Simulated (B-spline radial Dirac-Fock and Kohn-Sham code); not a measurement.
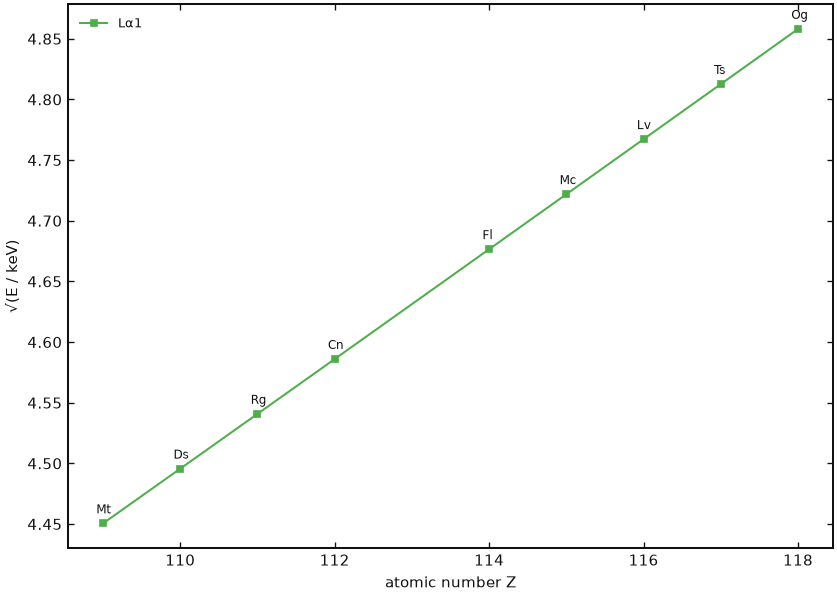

A Moseley plot: square roots of X-ray line energies of free neutral atoms against atomic number. The figure is for Mt, Ds, Rg, Cn, Fl, Mc, Lv, Ts and Og. The calculation used Dirac–Fock ΔSCF (average of configuration, Fermi nucleus, Breit and QED terms, no correlation) (a radial B-spline solver).

Lα1 runs from 19.81 keV (Mt) to 23.60 keV (Og), and its square root rises by 0.0453 √keV a unit of Z on average. The non-relativistic hydrogen-like slope for Lα1 is 0.0435 √keV.
